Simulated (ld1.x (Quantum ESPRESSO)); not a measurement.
**N: related potentials compared**

Aim: generate and test one potential in full, then change a few of its settings and see what happens to hardness, ghosts and transferability.

Method: ld1.x (Quantum ESPRESSO) 7.5, PBE, scalar-relativistic.

## (1) The atom and the settings

Typed settings, in words:

```
element                 : nitrogen (N, Z = 7)
type                    : PAW
frozen core             : [He]
valence charge          : 5
reference configuration : 2s2 2p3
partial waves           : 2s (bound): rcut 0.75, rcutus 0.80 bohr; 2s channel at 1.45 Ry: rcut 0.75, rcutus 0.80 bohr; 2p (bound): rcut 1.80, rcutus 2.00 bohr; 2p channel at 0.89 Ry: rcut 1.80, rcutus 2.00 bohr
local potential         : all-electron potential smoothed inside 1.85 bohr (lloc = -1)
core correction         : a·sin(br)/r model core, default radius (core density twice the valence density)
augmentation charge     : BESSEL, radius 0.75 bohr
```

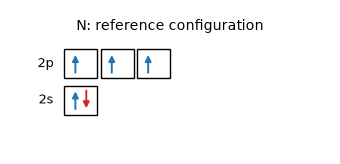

The outer shells as boxes. The arrows follow Hund's rule for the drawing; the calculation itself is spin-unpolarised.

The nodes and maxima of the atom's own shells, from an earlier all-electron run, set the scale for the radii.

All-electron outer shells of the reference configuration (PBE, scalar-relativistic, ld1.x):

```json
{"shell": "1s", "level (eV)": "-384.72", "outermost node (bohr)": "–", "outermost maximum (bohr)": "0.15"}
{"shell": "2s", "level (eV)": "-18.58", "outermost node (bohr)": "0.32", "outermost maximum (bohr)": "1.02"}
{"shell": "2p", "level (eV)": "-7.09", "outermost node (bohr)": "–", "outermost maximum (bohr)": "0.98"}
```

## (2) The first potential

Contents of N.in:

```
 &input
   title='N', zed=7., rel=1, dft='PBE', iswitch=3,
   config='[He] 2s2 2p3',
   nld=2, rlderiv=2.20, eminld=-3.0, emaxld=5.0, deld=0.02
 /
 &inputp
   pseudotype=3, lpaw=.true., tm=.true., lloc=-1, rcloc=1.85,
   nlcc=.true.,
   which_augfun='BESSEL', rmatch_augfun=0.75,
   file_pseudopw='N.UPF', file_wfcaegen='ae.wfc', file_wfcncgen='nc.wfc', file_beta='beta', file_chi='chi', file_wfcusgen='us.wfc'
 /
4
2S  1  0   2.00   0.00  0.75  0.80  0.0
2S  1  0   0.00   1.45  0.75  0.80  0.0
2P  2  1   3.00   0.00  1.80  2.00  0.0
2P  2  1   0.00   0.89  1.80  2.00  0.0
 &test
   configts(1)='2s2 2p3'
 /
```

Command:

```sh
$ ld1.x < N.in > N.out
```

Output in N.out (without the banner and most projector matrices):

```text
     Program LD1 v.7.5
     --------------------------- All-electron run ----------------------------

     N
     scalar relativistic calculation

     atomic number is  7.00
     dft =PBE   lsd =0 sic =0 latt =0  beta=0.20 tr2=1.0E-14
     Exchange-correlation= PBE
                           (   1   4   3   4   0   0   0)
     mesh =1085 r(mesh) =  99.89202 a.u. xmin = -7.00 dx = 0.01250
     1 Ry =  13.60569312 eV, c = 137.03599908

     n l     nl                  e(Ry)          e(Ha)          e(eV)
     1 0     1S 1( 2.00)       -28.2764       -14.1382      -384.7204
     2 0     2S 1( 2.00)        -1.3658        -0.6829       -18.5828
     2 1     2P 1( 3.00)        -0.5211        -0.2606        -7.0900

     final scf error:  5.8E-15 reached in  23 iterations

     Etot =    -108.906480 Ry,     -54.453240 Ha,   -1481.748142 eV

     Ekin =     108.686336 Ry,      54.343168 Ha,    1478.752934 eV
     Encl =    -256.222520 Ry,    -128.111260 Ha,   -3486.084983 eV
     Eh   =      51.762930 Ry,      25.881465 Ha,     704.270546 eV
     Exc  =     -13.133226 Ry,      -6.566613 Ha,    -178.686639 eV

     normalization and overlap integrals

     s(1S/1S) =  1.000000  <r> =   0.2297  <r2> =    0.0714  r(max) =   0.1483
     s(2S/2S) =  1.000000  <r> =   1.3197  <r2> =    2.1153  r(max) =   1.0167
     s(2P/2P) =  1.000000  <r> =   1.4841  <r2> =    2.9193  r(max) =   0.9793

     ------------------------ End of All-electron run ------------------------

     --------------------- Generating PAW atomic setup --------------------

      Generating local potential from pseudized AE potential:
      Matching radius rcloc =   1.8500

      Local pseudo, rcloc= 1.830 Estimated cut-off energy=     7.37 Ry

      Computing core charge for nlcc:

       r > 0.41 : true rho core
       r < 0.41 : rho core = a sin(br)/r    a=   7.79  b=   6.25

      Integrated core pseudo-charge :   0.74
      Wfc-us  2S rcutus= 0.802  Estimated cut-off energy=    65.32 Ry
      Wfc-us  2S rcutus= 0.802  Estimated cut-off energy=    69.29 Ry
      Wfc-us  2P rcutus= 2.022  Estimated cut-off energy=    19.48 Ry
      Wfc-us  2P rcutus= 2.022  Estimated cut-off energy=    37.36 Ry

     Required augmentation: BESSEL   radius:    0.750000
     Suggested rho cutoff for augmentation:  96.04 Ry

     Estimated PAW energy =  -27.607656 Ryd

     The PAW screened D coefficients
    -0.13305    -0.01564     0.00000     0.00000
    -0.01564     0.10818     0.00000     0.00000
     0.00000     0.00000    -0.74097    -0.52140
     0.00000     0.00000    -0.52140    -1.08851

     The PAW descreened D coefficients (US)
     0.12619     0.26431     0.00000     0.00000
     0.26431     0.40609     0.00000     0.00000
     0.00000     0.00000     1.01253    -0.04275
     0.00000     0.00000    -0.04275    -1.44598

     ------------------- End of pseudopotential generation -------------------

     [... the all-electron block is printed once more ...]


     Computing logarithmic derivative in   2.19319
     Computing logarithmic derivative in   2.19319
     Computing the partial wave expansion
     R is outside the sphere for l=    0 j= 0.00
     R is outside the sphere for l=    0 j= 0.00
     R is outside the sphere for l=    1 j= 0.00
     R is outside the sphere for l=    1 j= 0.00

     ---------------------- Testing the pseudopotential ----------------------

     N
     scalar relativistic calculation

     atomic number is  7.00   valence charge is  5.00
     dft = SLA  PW   PBX  PBC   lsd =0 sic =0 latt =0  beta=0.20 tr2=1.0E-14
     mesh =1085 r(mesh) =  99.89202 xmin = -7.00 dx = 0.01250

     n l     nl             e AE (Ry)        e PS (Ry)    De AE-PS (Ry)
     1 0     2S   1( 2.00)       -1.36581       -1.36581        0.00000
     2 1     2P   1( 3.00)       -0.52111       -0.52111        0.00000

     eps = 5.2E-15  iter =  3

     Etot =    -108.906480 Ry,     -54.453240 Ha,   -1481.748142 eV
     Etotps =   -27.607659 Ry,     -13.803830 Ha,    -375.621342 eV

     Ekin =      20.451177 Ry,      10.225588 Ha,     278.252438 eV
     Encl =     -51.263409 Ry,     -25.631704 Ha,    -697.474209 eV
     Ehrt =      16.337798 Ry,       8.168899 Ha,     222.287060 eV
     Ecxc =     -13.133225 Ry,      -6.566613 Ha,    -178.686630 eV
     (Ecc =      -1.454370 Ry,      -0.727185 Ha,     -19.787710 eV)

     ---------------------- End of pseudopotential test ----------------------
```

Wall time 1.2 s (1 thread, shared host). (Generation and the later configuration tests together.)

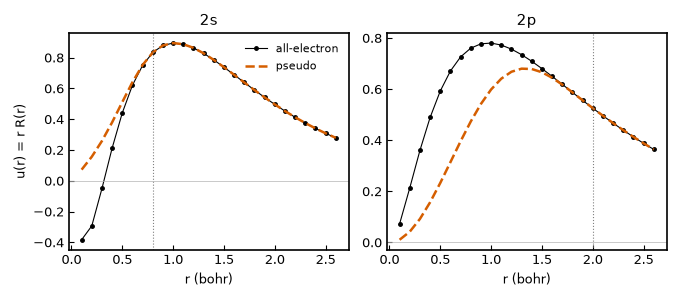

Bound waves of the atom and their pseudo partners (2s, 2p), with the matching radii dotted. The curves join 26 sampled radii.

## (3) Configuration tests

Contents of N.test.in:

```
 &input
   title='N', zed=7., rel=1, dft='PBE', iswitch=2,
   config='[He] 2s2 2p3'
 /
 &test
   file_pseudo='N.UPF', nconf=8,
   configts(1)='2s2 2p3',
   configts(2)='2s2 2p2',
   configts(3)='2s2 2p1',
   configts(4)='2s2 2p0',
   configts(5)='2s1 2p3',
   configts(6)='2s1 2p4',
   configts(7)='2s2 2p3.3',
   configts(8)='2s0 2p5'
 /
```

Command:

```sh
$ ld1.x < N.test.in > N.test.out
```

N.test.out, the pseudopotential blocks:

```text
     ---------------------- Testing the pseudopotential ----------------------

     N
     scalar relativistic calculation

     atomic number is  7.00   valence charge is  5.00
     dft =SLA  PW   PBX  PBC   lsd =0 sic =0 latt =0  beta=0.20 tr2=1.0E-14
     mesh =1085 r(mesh) =  99.89202 xmin = -7.00 dx = 0.01250

     n l     nl             e AE (Ry)        e PS (Ry)    De AE-PS (Ry)
     1 0     2S   1( 2.00)       -1.36581       -1.36581        0.00000
     2 1     2P   1( 3.00)       -0.52111       -0.52111        0.00000

     eps = 5.1E-15  iter =  3

     Etot =    -108.906480 Ry,     -54.453240 Ha,   -1481.748142 eV
     Etotps =   -27.607659 Ry,     -13.803830 Ha,    -375.621342 eV

     Ekin =      20.451177 Ry,      10.225588 Ha,     278.252438 eV
     Encl =     -51.263409 Ry,     -25.631704 Ha,    -697.474209 eV
     Ehrt =      16.337798 Ry,       8.168899 Ha,     222.287060 eV
     Ecxc =     -13.133225 Ry,      -6.566613 Ha,    -178.686630 eV
     (Ecc =      -1.454370 Ry,      -0.727185 Ha,     -19.787710 eV)

     ---------------------- End of pseudopotential test ----------------------

     ---------------------- Testing the pseudopotential ----------------------

     N
     scalar relativistic calculation

     atomic number is  7.00   valence charge is  5.00
     dft =SLA  PW   PBX  PBC   lsd =0 sic =0 latt =0  beta=0.20 tr2=1.0E-14
     mesh =1085 r(mesh) =  99.89202 xmin = -7.00 dx = 0.01250

     n l     nl             e AE (Ry)        e PS (Ry)    De AE-PS (Ry)
     1 0     2S   1( 2.00)       -2.38592       -2.38769        0.00177
     2 1     2P   1( 2.00)       -1.52057       -1.51458       -0.00599  !

     eps = 7.0E-15  iter = 14

     Etot =    -107.907526 Ry,     -53.953763 Ha,   -1468.156687 eV
     Etotps =   -26.611272 Ry,     -13.305636 Ha,    -362.064801 eV
     dEtot_ae =       0.998954 Ry
     dEtot_ps =       0.996387 Ry,   Delta E=       0.002566 Ry

     Ekin =      19.032570 Ry,       9.516285 Ha,     258.951308 eV
     Encl =     -44.900081 Ry,     -22.450040 Ha,    -610.896721 eV
     Ehrt =      11.608340 Ry,       5.804170 Ha,     157.939515 eV
     Ecxc =     -12.352102 Ry,      -6.176051 Ha,    -168.058903 eV
     (Ecc =      -1.454370 Ry,      -0.727185 Ha,     -19.787710 eV)

     ---------------------- End of pseudopotential test ----------------------

     ---------------------- Testing the pseudopotential ----------------------

     N
     scalar relativistic calculation

     atomic number is  7.00   valence charge is  5.00
     dft =SLA  PW   PBX  PBC   lsd =0 sic =0 latt =0  beta=0.20 tr2=1.0E-14
     mesh =1085 r(mesh) =  99.89202 xmin = -7.00 dx = 0.01250

     n l     nl             e AE (Ry)        e PS (Ry)    De AE-PS (Ry)
     1 0     2S   1( 2.00)       -3.61318       -3.62060        0.00742  !
     2 1     2P   1( 1.00)       -2.75706       -2.74584       -0.01121  !

     eps = 1.4E-15  iter = 12

     Etot =    -105.786813 Ry,     -52.893407 Ha,   -1439.302915 eV
     Etotps =   -24.499712 Ry,     -12.249856 Ha,    -333.335559 eV
     dEtot_ae =       3.119667 Ry
     dEtot_ps =       3.107948 Ry,   Delta E=       0.011719 Ry

     Ekin =      16.328114 Ry,       8.164057 Ha,     222.155302 eV
     Encl =     -36.499182 Ry,     -18.249591 Ha,    -496.596666 eV
     Ehrt =       7.051416 Ry,       3.525708 Ha,      95.939403 eV
     Ecxc =     -11.380060 Ry,      -5.690030 Ha,    -154.833598 eV
     (Ecc =      -1.454370 Ry,      -0.727185 Ha,     -19.787710 eV)

     ---------------------- End of pseudopotential test ----------------------

     ---------------------- Testing the pseudopotential ----------------------

     N
     scalar relativistic calculation

     atomic number is  7.00   valence charge is  5.00
     dft =SLA  PW   PBX  PBC   lsd =0 sic =0 latt =0  beta=0.20 tr2=1.0E-14
     mesh =1085 r(mesh) =  99.89202 xmin = -7.00 dx = 0.01250

     n l     nl             e AE (Ry)        e PS (Ry)    De AE-PS (Ry)
     1 0     2S   1( 2.00)       -5.00709       -5.02501        0.01792  !
     2 1     2P   1( 0.00)       -4.19522       -4.18997       -0.00526  !

     eps = 1.8E-15  iter =  9

     Etot =    -102.326325 Ry,     -51.163163 Ha,   -1392.220578 eV
     Etotps =   -21.048359 Ry,     -10.524180 Ha,    -286.377518 eV
     dEtot_ae =       6.580155 Ry
     dEtot_ps =       6.559300 Ry,   Delta E=       0.020854 Ry

     Ekin =      12.285989 Ry,       6.142995 Ha,     167.159398 eV
     Encl =     -26.311689 Ry,     -13.155845 Ha,    -357.988771 eV
     Ehrt =       3.267886 Ry,       1.633943 Ha,      44.461851 eV
     Ecxc =     -10.290545 Ry,      -5.145272 Ha,    -140.009995 eV
     (Ecc =      -1.454370 Ry,      -0.727185 Ha,     -19.787710 eV)

     ---------------------- End of pseudopotential test ----------------------

     ---------------------- Testing the pseudopotential ----------------------

     N
     scalar relativistic calculation

     atomic number is  7.00   valence charge is  5.00
     dft =SLA  PW   PBX  PBC   lsd =0 sic =0 latt =0  beta=0.20 tr2=1.0E-14
     mesh =1085 r(mesh) =  99.89202 xmin = -7.00 dx = 0.01250

     n l     nl             e AE (Ry)        e PS (Ry)    De AE-PS (Ry)
     1 0     2S   1( 1.00)       -2.39419       -2.39506        0.00087
     2 1     2P   1( 3.00)       -1.52782       -1.52894        0.00112

     eps = 2.3E-15  iter = 14

     Etot =    -107.041641 Ry,     -53.520820 Ha,   -1456.375713 eV
     Etotps =   -25.742540 Ry,     -12.871270 Ha,    -350.245095 eV
     dEtot_ae =       1.864839 Ry
     dEtot_ps =       1.865120 Ry,   Delta E=      -0.000281 Ry

     Ekin =      18.516255 Ry,       9.258128 Ha,     251.926488 eV
     Encl =     -43.536007 Ry,     -21.768003 Ha,    -592.337550 eV
     Ehrt =      11.539447 Ry,       5.769724 Ha,     157.002179 eV
     Ecxc =     -12.262235 Ry,      -6.131118 Ha,    -166.836212 eV
     (Ecc =      -1.454370 Ry,      -0.727185 Ha,     -19.787710 eV)

     ---------------------- End of pseudopotential test ----------------------

     ---------------------- Testing the pseudopotential ----------------------

     N
     scalar relativistic calculation

     atomic number is  7.00   valence charge is  5.00
     dft =SLA  PW   PBX  PBC   lsd =0 sic =0 latt =0  beta=0.20 tr2=1.0E-14
     mesh =1085 r(mesh) =  99.89202 xmin = -7.00 dx = 0.01250

     n l     nl             e AE (Ry)        e PS (Ry)    De AE-PS (Ry)
     1 0     2S   1( 1.00)       -1.39869       -1.39917        0.00048
     2 1     2P   1( 4.00)       -0.55190       -0.55392        0.00201

     eps = 1.8E-15  iter = 23

     Etot =    -108.060693 Ry,     -54.030347 Ha,   -1470.240630 eV
     Etotps =   -26.763489 Ry,     -13.381745 Ha,    -364.135818 eV
     dEtot_ae =       0.845786 Ry
     dEtot_ps =       0.844170 Ry,   Delta E=       0.001616 Ry

     Ekin =      19.757671 Ry,       9.878835 Ha,     268.816807 eV
     Encl =     -49.653775 Ry,     -24.826887 Ha,    -675.574020 eV
     Ehrt =      16.147956 Ry,       8.073978 Ha,     219.704138 eV
     Ecxc =     -13.015342 Ry,      -6.507671 Ha,    -177.082743 eV
     (Ecc =      -1.454370 Ry,      -0.727185 Ha,     -19.787710 eV)

     ---------------------- End of pseudopotential test ----------------------

     ---------------------- Testing the pseudopotential ----------------------

     N
     scalar relativistic calculation

     atomic number is  7.00   valence charge is  5.00
     dft =SLA  PW   PBX  PBC   lsd =0 sic =0 latt =0  beta=0.20 tr2=1.0E-14
     mesh =1085 r(mesh) =  99.89202 xmin = -7.00 dx = 0.01250

     n l     nl             e AE (Ry)        e PS (Ry)    De AE-PS (Ry)
     1 0     2S   1( 2.00)       -1.11160       -1.11110       -0.00050
     2 1     2P   1( 3.30)       -0.27726       -0.27792        0.00066

     eps = 8.9E-16  iter = 16

     Etot =    -109.025475 Ry,     -54.512738 Ha,   -1483.367158 eV
     Etotps =   -27.726776 Ry,     -13.863388 Ha,    -377.242011 eV
     dEtot_ae =      -0.118996 Ry
     dEtot_ps =      -0.119117 Ry,   Delta E=       0.000121 Ry

     Ekin =      20.648961 Ry,      10.324480 Ha,     280.943422 eV
     Encl =     -52.726245 Ry,     -26.363122 Ha,    -717.377103 eV
     Ehrt =      17.666314 Ry,       8.833157 Ha,     240.362442 eV
     Ecxc =     -13.315806 Ry,      -6.657903 Ha,    -181.170772 eV
     (Ecc =      -1.454370 Ry,      -0.727185 Ha,     -19.787710 eV)

     ---------------------- End of pseudopotential test ----------------------

     ---------------------- Testing the pseudopotential ----------------------

     N
     scalar relativistic calculation

     atomic number is  7.00   valence charge is  5.00
     dft =SLA  PW   PBX  PBC   lsd =0 sic =0 latt =0  beta=0.20 tr2=1.0E-14
     mesh =1085 r(mesh) =  99.89202 xmin = -7.00 dx = 0.01250

     n l     nl             e AE (Ry)        e PS (Ry)    De AE-PS (Ry)
     1 0     2S   1( 0.00)       -1.42868       -1.43410        0.00543  !
     2 1     2P   1( 5.00)       -0.58014       -0.58031        0.00016

     eps = 4.3E-15  iter = 10

     Etot =    -107.213001 Ry,     -53.606501 Ha,   -1458.707190 eV
     Etotps =   -25.914270 Ry,     -12.957135 Ha,    -352.581604 eV
     dEtot_ae =       1.693479 Ry
     dEtot_ps =       1.693389 Ry,   Delta E=       0.000089 Ry

     Ekin =      18.541461 Ry,       9.270731 Ha,     252.269431 eV
     Encl =     -47.568122 Ry,     -23.784061 Ha,    -647.197277 eV
     Ehrt =      15.991131 Ry,       7.995565 Ha,     217.570417 eV
     Ecxc =     -12.878739 Ry,      -6.439370 Ha,    -175.224175 eV
     (Ecc =      -1.454370 Ry,      -0.727185 Ha,     -19.787710 eV)

     ---------------------- End of pseudopotential test ----------------------
```

Energies count from the reference configuration 2s2 2p3; the error is all-electron less pseudo.

| valence configuration | charge | ΔE all-electron (eV) | error AE − PS (meV) |
| --- | --- | --- | --- |
| 2s2 2p2 | +1 | 13.591 | +35 |
| 2s2 2p1 | +2 | 42.445 | +159 |
| 2s2 2p0 | +3 | 89.528 | +284 |
| 2s1 2p3 | +1 | 25.372 | -3.8 |
| 2s1 2p4 | 0 | 11.508 | +22 |
| 2s2 2p3.3 | -0.3 | -1.619 | +1.6 |
| 2s0 2p5 | 0 | 23.041 | +1.2 |

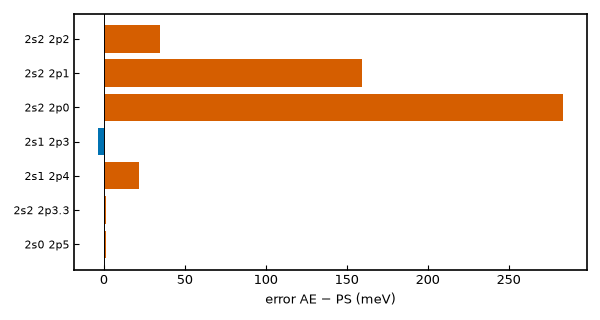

Error of the potential in each test configuration.

## (4) Logarithmic derivatives

Taken from the files of the generation run. The phase is arctan(r·u′/u) with u = r·R, unwrapped, with energies in Ry. A pole is an energy at which the radial function vanishes at the test radius. The pseudo phase is shifted by a multiple of π to meet the all-electron one at the reference energy. Levels narrower than the energy grid can be missing from the poles. The last column is the largest difference on the grid between −1 and +1 Ry.

| channel | radius (bohr) | reference (Ry) | poles AE | poles PS | window around the reference with phases within 0.05 rad (Ry) | largest difference near zero (rad) |
| --- | --- | --- | --- | --- | --- | --- |
| s | 2.19 | -1.37 | -0.89 | -0.89 | the whole range | 0.000 |
| p | 2.19 | -0.52 | 0.01 | 0.01 | the whole range | 0.000 |

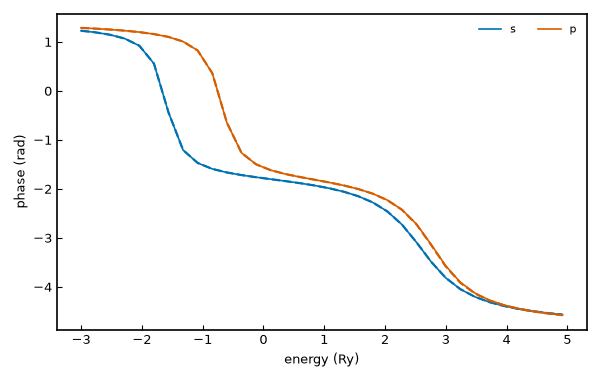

Phases by channel: all-electron solid, pseudo dashed.

## (5) Cutoff and ghost test in a Bessel basis

This step uses the generator's waves and projectors in a separate script. Basis: spherical Bessel functions vanishing at 20 bohr, q² up to the cutoff; potential fixed at the reference.

All-electron valence levels (Ry): 2s -1.3658, 2p -0.5211. The lowest levels of each channel (Ry) by cutoff; the last column sums, over occupied levels, occupation times the distance from the level at 400 Ry. A positive value at high cutoff is not a bound level.

```
cutoff (Ry)     s #1     p #1    d #1    f #1  Σ f·Δε (mRy)
          8  -1.2367  -0.4691  0.0769  0.1195         414.6
         12  -1.2398  -0.5111  0.0769  0.1195         282.2
         18  -1.2687  -0.5206  0.0769  0.1195         196.0
         21  -1.2853  -0.5209  0.0769  0.1195         161.7
         30  -1.3247  -0.5211  0.0769  0.1195          82.6
         40  -1.3534  -0.5211  0.0769  0.1195          25.1
         50  -1.3627  -0.5211  0.0769  0.1195           6.4
         55  -1.3642  -0.5211  0.0769  0.1195           3.3
         70  -1.3655  -0.5211  0.0769  0.1195           0.7
         90  -1.3656  -0.5211  0.0769  0.1195           0.6
        400  -1.3659  -0.5211  0.0769  0.1195           0.0
```

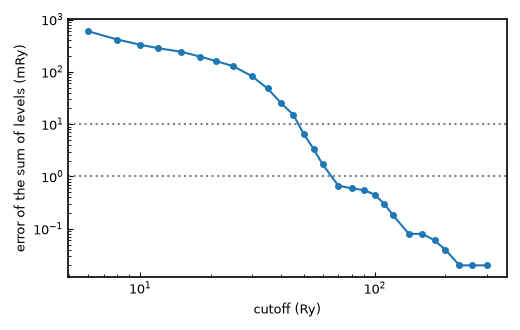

Occupation-weighted error of the valence levels against the cutoff; the dotted lines mark 10 and 1 mRy.

The sum stays within 10 mRy from 50 Ry and within 1 mRy from 70 Ry. The sum leaves out empty levels, which can need more. Ghost test: no level below the all-electron spectrum of its channel (s, p, d, f tested).

(Part 1 of 2 ends here.)
